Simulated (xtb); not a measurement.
Geometry relaxation, with input and output: CH₅B₄ (charge −1) (part 1 of 3)

- system: CH₅B₄, charge −1
- method: GFN1-xTB (xtb 6.7.1)

The geometry comes from this level: GFN2-xTB.

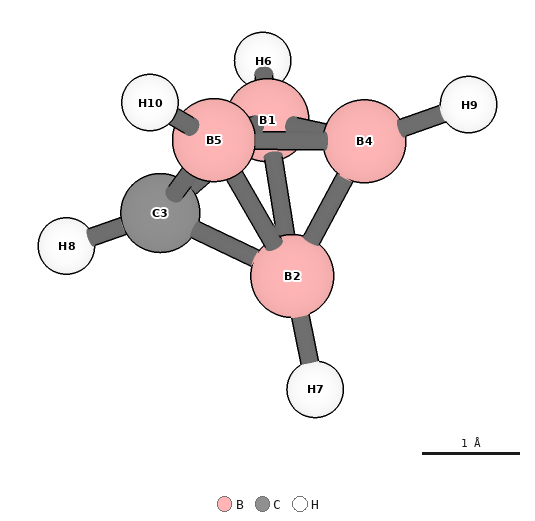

Figure 1. The starting structure (ball-and-stick view, seen at a tilt; atoms are numbered from 1 in the order of the input). Bond lengths as drawn: B–B 1.64 to 1.85 Å, B–C 1.56 Å, B–H 1.20 to 1.21 Å and C–H 1.09 Å.

## The input (geom.xyz)
```
10
[closo-1-CB4 (H on C)]-
B      0.112780     0.664670     0.831790
B      0.655720    -0.840550    -0.106420
C      0.672990     0.630970    -0.622240
B     -0.760470    -0.712950     0.703820
B     -0.805280     0.140250    -0.691830
H      0.359240     1.517060     1.643920
H      1.505020    -1.660450    -0.336350
H      1.332440     1.249800    -1.232160
H     -1.492730    -1.398030     1.381250
H     -1.579710     0.409220    -1.571790
```

## File .CHRG
```
-1
```

## File .UHF
```
0
```

Launch command:
```bash
xtb geom.xyz --ohess vtight --gfn 1 -P 1 > run.log 2> xtb.err
```

## Output
```
* xtb version 6.7.1
   ID    Z sym.   atoms
    1    5 B      1, 2, 4, 5
    2    6 C      3
    3    1 H      6-10

           -------------------------------------------------
          |                Calculation Setup                |
           -------------------------------------------------

          program call               : xtb geom.xyz --ohess vtight --gfn 1 -P 1
          coordinate file            : geom.xyz
          omp threads                :                     1

           -------------------------------------------------
          |                 G F N 1 - x T B                 |
           -------------------------------------------------

      * Hamiltonian:
        H0-scaling (s, p, d)           1.850000    2.250000    2.000000
        zeta-weighting                 0.000000
      * Dispersion:
        s8                             2.400000
        a1                             0.630000
        a2                             5.000000
        s9                             0.000000
      * Repulsion:
        kExp                           1.500000
        rExp                           1.000000
      * Coulomb:
        alpha                          2.000000
        third order                    atomic
        anisotropic                    false
      * Halogen bond correction:
        rad-scale                      1.300000
        damping                        0.440000

          ...................................................
          :                      SETUP                      :
          :.................................................:
          :  # basis functions                  30          :
          :  # atomic orbitals                  30          :
          :  # shells                           20          :
          :  # electrons                        22          :
          :  # halogen bonds                     0          :
          :  max. iterations                   250          :
          :  Hamiltonian                  GFN1-xTB          :
          :  restarted?                      false          :
          :  GBSA solvation                  false          :
          :  PC potential                    false          :
          :  electronic temp.          300.0000000     K    :
          :  accuracy                    1.0000000          :
          :  -> integral cutoff          0.2500000E+02      :
          :  -> integral neglect         0.1000000E-07      :
          :  -> SCF convergence          0.1000000E-05 Eh   :
          :  -> wf. convergence          0.2000000E-04 e    :
          :  Broyden damping             0.4000000          :
          :  net charge                         -1          :
          :  unpaired electrons                  0          :
          ...................................................

 iter      E             dE          RMSdq      gap      omega  full diag
   1    -10.7261817 -0.107262E+02  0.113E+01    5.19       0.0  T
   2    -10.7494169 -0.232352E-01  0.672E+00    5.19       1.0  T
   3    -10.7506921 -0.127526E-02  0.909E-01    5.15       1.0  T
   4    -10.7537594 -0.306730E-02  0.142E-01    5.17       1.0  T
   5    -10.7537833 -0.238234E-04  0.319E-02    5.17       1.0  T
   6    -10.7537848 -0.151813E-05  0.200E-02    5.17       1.6  T
   7    -10.7537854 -0.598023E-06  0.271E-03    5.17      11.6  T
   8    -10.7537854 -0.791278E-08  0.661E-04    5.17      47.9  T
   9    -10.7537854 -0.736893E-09  0.207E-04    5.17     152.6  T
  10    -10.7537854 -0.723350E-10  0.137E-05    5.17    2315.1  T
  11    -10.7537854 -0.285993E-12  0.178E-06    5.17   17781.8  T

   *** convergence criteria satisfied after 11 iterations ***

         #    Occupation            Energy/Eh            Energy/eV
      -------------------------------------------------------------
         1        2.0000           -0.4097078             -11.1487
       ...           ...                  ...                  ...
         5        2.0000           -0.3030616              -8.2467
         6        2.0000           -0.2782529              -7.5716
         7        2.0000           -0.2205079              -6.0003
         8        2.0000           -0.2174307              -5.9166
         9        2.0000           -0.2173673              -5.9149
        10        2.0000           -0.1758559              -4.7853
        11        2.0000           -0.1757638              -4.7828 (HOMO)
        12                          0.0142024               0.3865 (LUMO)
        13                          0.0145138               0.3949
        14                          0.1114938               3.0339
        15                          0.1266445               3.4462
        16                          0.1266732               3.4470
       ...                                ...                  ...
        30                          1.1262208              30.6460
      -------------------------------------------------------------
                  HL-Gap            0.1899662 Eh            5.1692 eV
             Fermi-level           -0.0807807 Eh           -2.1982 eV

 SCC (total)                   0 d,  0 h,  0 min,  0.007 sec
 SCC setup                      ...        0 min,  0.000 sec (  1.212%)
 Dispersion                     ...        0 min,  0.000 sec (  0.581%)
 classical contributions        ...        0 min,  0.000 sec (  0.264%)
 integral evaluation            ...        0 min,  0.002 sec ( 23.719%)
 iterations                     ...        0 min,  0.002 sec ( 28.243%)
 molecular gradient             ...        0 min,  0.003 sec ( 44.148%)
 printout                       ...        0 min,  0.000 sec (  1.683%)

         :::::::::::::::::::::::::::::::::::::::::::::::::::::
         ::                     SUMMARY                     ::
         :::::::::::::::::::::::::::::::::::::::::::::::::::::
         :: total energy             -10.584241142199 Eh    ::
         :: gradient norm              0.064020712664 Eh/a0 ::
         :: HOMO-LUMO gap              5.169244621055 eV    ::
         ::.................................................::
         :: SCC energy               -10.753785386720 Eh    ::
         :: -> electrostatic           0.110855740284 Eh    ::
         :: repulsion energy           0.172460607684 Eh    ::
         :: dispersion energy         -0.002916363164 Eh    ::
         :: halogen bond corr.         0.000000000000 Eh    ::
         :: add. restraining           0.000000000000 Eh    ::
         :: total charge              -1.000000000000 e     ::
         :::::::::::::::::::::::::::::::::::::::::::::::::::::

      -----------------------------------------------------------
     |                   =====================                   |
     |                        A N C O P T                        |
     |                   =====================                   |
     |               Approximate Normal Coordinate               |
     |                Rational Function Optimizer                |
      -----------------------------------------------------------
      -----------------------------------------------------------
     |                   =====================                   |
     |                        A N C O P T                        |
     |                   =====================                   |
     |               Approximate Normal Coordinate               |
     |                Rational Function Optimizer                |
      -----------------------------------------------------------

          ...................................................
          :                      SETUP                      :
          :.................................................:
          :   optimization level         verytight          :
          :   max. optcycles                   200          :
          :   ANC micro-cycles                  20          :
          :   degrees of freedom                24          :
          :.................................................:
          :   RF solver                   davidson          :
          :   write xtbopt.log                true          :
          :   linear?                        false          :
          :   energy convergence         0.1000000E-06 Eh   :
          :   grad. convergence          0.2000000E-03 Eh/α :
          :   maxmium RF displ.          1.0000000          :
          :   Hlow (freq-cutoff)         0.1000000E-01      :
          :   Hmax (freq-cutoff)         5.0000000          :
          :   S6 in model hess.         20.0000000          :
          ...................................................

generating ANC from exact Hessian ...
Using Lindh-Hessian (1995)
 Shifting diagonal of input Hessian by    0.0000000000000000
 Lowest  eigenvalues of input Hessian
    0.000000    0.000000    0.000000    0.000000    0.000000    0.000000
    0.016803    0.016845    0.026830    0.027200    0.037893    0.040250
    0.040881    0.104666    0.140211    0.174835    0.177249    0.212520
 Highest eigenvalues
    0.654061    0.871330    1.020575    1.021167    1.261098    1.531782

........................................................................
.............................. CYCLE    1 ..............................
........................................................................

 iter      E             dE          RMSdq      gap      omega  full diag
   1    -10.7537854 -0.107538E+02  0.612E-08    5.17       0.0  T
   2    -10.7537854  0.177636E-14  0.243E-08    5.17  100000.0  T
   3    -10.7537854 -0.888178E-14  0.674E-09    5.17  100000.0  T
     SCC iter.                  ...        0 min,  0.001 sec
     gradient                   ...        0 min,  0.003 sec
 * total energy  :   -10.5842411 Eh     change       -0.1243450E-13 Eh
   gradient norm :     0.0640207 Eh/α   predicted     0.0000000E+00 (-100.00%)
   displ. norm   :     0.0882578 α      lambda       -0.3760817E-02
   maximum displ.:     0.0641439 α      in ANC's #9, #23, #14, ...

........................................................................
.............................. CYCLE    2 ..............................
........................................................................

 iter      E             dE          RMSdq      gap      omega  full diag
   1    -10.7487946 -0.107488E+02  0.783E-02    5.03       0.0  T
   2    -10.7488009 -0.633620E-05  0.439E-02    5.03       1.0  T
   3    -10.7488013 -0.373404E-06  0.108E-02    5.03       2.9  T
   4    -10.7488014 -0.684580E-07  0.124E-03    5.03      25.5  T
   5    -10.7488014 -0.496531E-08  0.147E-04    5.03     215.0  T
   6    -10.7488014 -0.660556E-10  0.392E-05    5.03     806.0  T
     SCC iter.                  ...        0 min,  0.001 sec
     gradient                   ...        0 min,  0.003 sec
 * total energy  :   -10.5869217 Eh     change       -0.2680603E-02 Eh
   gradient norm :     0.0269693 Eh/α   predicted    -0.1895055E-02 ( -29.30%)
   displ. norm   :     0.0765709 α      lambda       -0.1364711E-02
   maximum displ.:     0.0604717 α      in ANC's #9, #23, #14, ...

........................................................................
.............................. CYCLE    3 ..............................
........................................................................

 iter      E             dE          RMSdq      gap      omega  full diag
   1    -10.7442399 -0.107442E+02  0.708E-02    4.91       0.0  T
   2    -10.7442430 -0.308577E-05  0.399E-02    4.91       1.0  T
   3    -10.7442433 -0.251119E-06  0.658E-03    4.91       4.8  T
   4    -10.7442433 -0.645766E-07  0.713E-04    4.91      44.3  T
   5    -10.7442433 -0.155101E-08  0.176E-04    4.91     180.1  T
   6    -10.7442433 -0.398206E-10  0.484E-05    4.91     654.0  T
     SCC iter.                  ...        0 min,  0.001 sec
     gradient                   ...        0 min,  0.003 sec
 * total energy  :   -10.5876779 Eh     change       -0.7562044E-03 Eh
   gradient norm :     0.0043196 Eh/α   predicted    -0.6863548E-03 (  -9.24%)
   displ. norm   :     0.0178636 α      lambda       -0.4853740E-04
   maximum displ.:     0.0124434 α      in ANC's #9, #5, #14, ...

........................................................................
.............................. CYCLE    4 ..............................
........................................................................

 iter      E             dE          RMSdq      gap      omega  full diag
   1    -10.7431887 -0.107432E+02  0.163E-02    4.89       0.0  T
   2    -10.7431890 -0.292846E-06  0.856E-03    4.89       3.7  T
   3    -10.7431890 -0.239264E-07  0.186E-03    4.89      17.0  T
   4    -10.7431890 -0.278513E-08  0.272E-04    4.89     116.1  T
   5    -10.7431890 -0.130370E-09  0.568E-05    4.89     556.8  T
   6    -10.7431890 -0.690470E-11  0.580E-06    4.89    5450.3  T
     SCC iter.                  ...        0 min,  0.001 sec
     gradient                   ...        0 min,  0.003 sec
 * total energy  :   -10.5877081 Eh     change       -0.3019128E-04 Eh
   gradient norm :     0.0018814 Eh/α   predicted    -0.2427724E-04 ( -19.59%)
   displ. norm   :     0.0101241 α      lambda       -0.6624533E-05
   maximum displ.:     0.0063135 α      in ANC's #9, #5, #20, ...

........................................................................
.............................. CYCLE    5 ..............................
........................................................................
```

The xtb run behind this (10 atoms in its input) needed 0.5 s of wall time on one thread of Intel Xeon Platinum 8375C (Ice Lake). The host was shared with other jobs, which can slow a run.
